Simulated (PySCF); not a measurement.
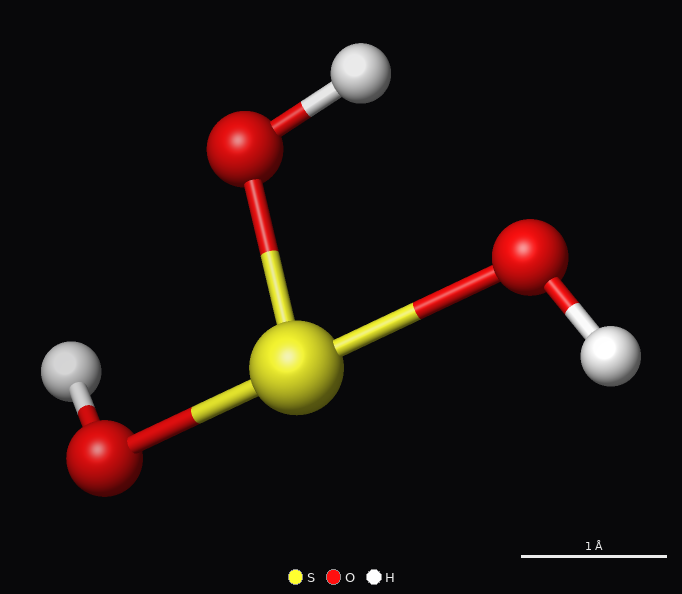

The picture shows a molecular structure as a ball-and-stick model. Every bond is drawn as one stick, whatever its order.

State: neutral, doublet. The computed structure is the end point of a B3LYP/def2-SVP optimisation.

Identify the structure.

Formula H3O3S. Its SMILES string is `O[S](O)O`. It has no ring. The point group is C1. It is an open-shell species. Coordination, clear cases only: 3 O bent.

The parts below concern this one geometry. Atoms keep their numbers from picture to picture.

**Geometry**

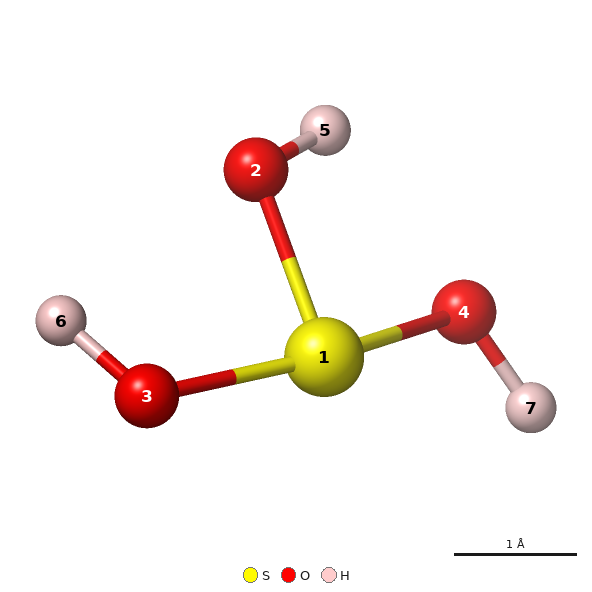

Numbered structure.

Give the bond lengths.

```
 bond  length (Å)   order
S1–O2       1.663  single
S1–O3       1.728  single
S1–O4       1.834  single
O2–H5       0.977  single
O3–H6       0.973  single
O4–H7       0.970  single
```

**Spin distribution**

The questions are on Mulliken spin populations. Level of theory: UKS-based B3LYP, S def2-SVP, O def2-SVP, H def2-SVP; non-relativistic; density fitting (PySCF 2.14.0).

List the Mulliken spin populations.

```json
{"atom": "S1", "value (e)": "0.58"}
{"atom": "O2", "value (e)": "0.07"}
{"atom": "O3", "value (e)": "0.19"}
{"atom": "O4", "value (e)": "0.17"}
{"atom": "H5", "value (e)": "0.00"}
{"atom": "H6", "value (e)": "−0.01"}
{"atom": "H7", "value (e)": "0.00"}
```

**Vibrations**

Harmonic vibrations computed with UKS-based B3LYP, S def2-SVP, O def2-SVP, H def2-SVP; non-relativistic; density fitting (PySCF 2.14.0) at a stationary point of the same level.

**List the wavenumbers.**

15 modes: 153, 229, 341, 387, 431, 502, 513, 634, 790, 932, 1010, 1231, 3686, 3742, 3792 cm⁻¹.

**Dipole moment**

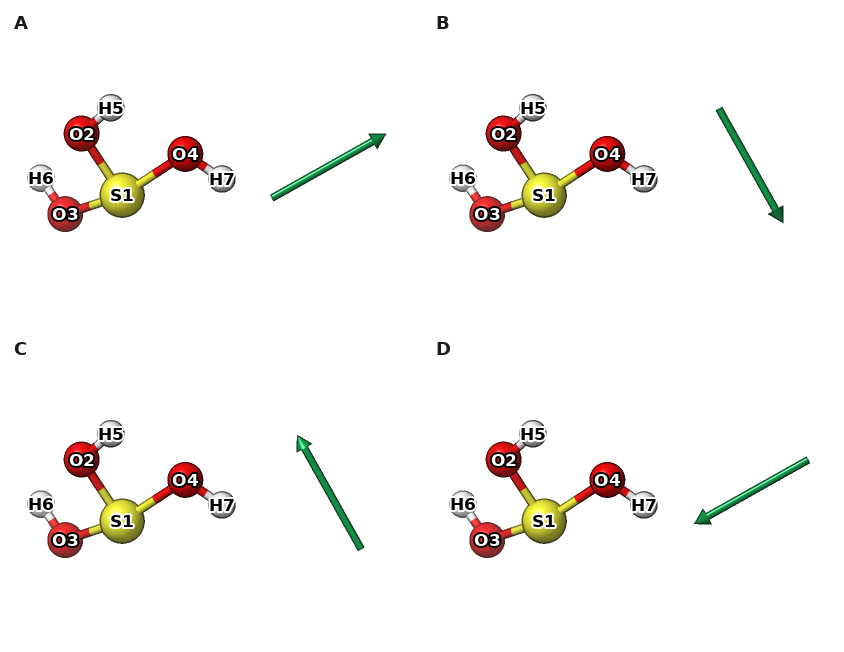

The same molecule four times, each with an arrow. Method: UKS-based B3LYP, S def2-SVP, O def2-SVP, H def2-SVP; non-relativistic; density fitting (PySCF 2.14.0).

**Which arrow points along the dipole moment, from the negative to the positive end?**

A. The dipole moment is 1.14 D; it points from the side of O3, H6 to the side of H7 (the outermost atoms at the two ends).

**Thermal motion**

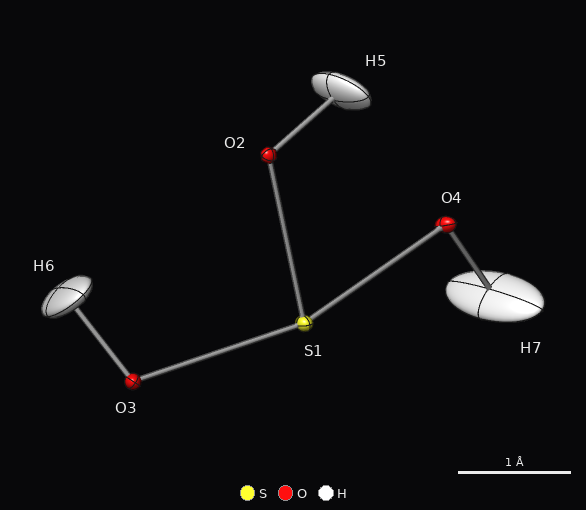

Displacement ellipsoids at the 50 % level, from the internal vibrations of the free molecule (harmonic, no overall translation or rotation; no half-axis is drawn under 0.075 Å). Vibrations computed with UKS-based B3LYP, S def2-SVP, O def2-SVP, H def2-SVP; non-relativistic; density fitting (PySCF 2.14.0). Temperature: 400 K.

**Which atom moves most?**

H7, with U_eq = 0.0679 Å².

**Does H7 move more along its bond or across it?**

Across it: the root-mean-square amplitude is 0.078 Å along the bond and up to 0.414 Å across, since bending and torsion are softer than stretching.

List U_eq and the three principal root-mean-square amplitudes for each kind of atom.

```csv
atom,U_eq (Å²),rms amplitudes (Å)
S1,0.0022,"0.028, 0.030, 0.070"
O2,0.0016,"0.027, 0.044, 0.046"
O3,0.0030,"0.036, 0.046, 0.075"
O4,0.0033,"0.039, 0.047, 0.079"
H5,0.0304,"0.076, 0.140, 0.257"
H6,0.0503,"0.073, 0.163, 0.345"
H7,0.0679,"0.076, 0.163, 0.414"
```

Mulliken values depend strongly on the basis set.

Timing: the PySCF run behind this (7 atoms in its input) took 84 s (wall time) on 4 threads (processor not recorded).
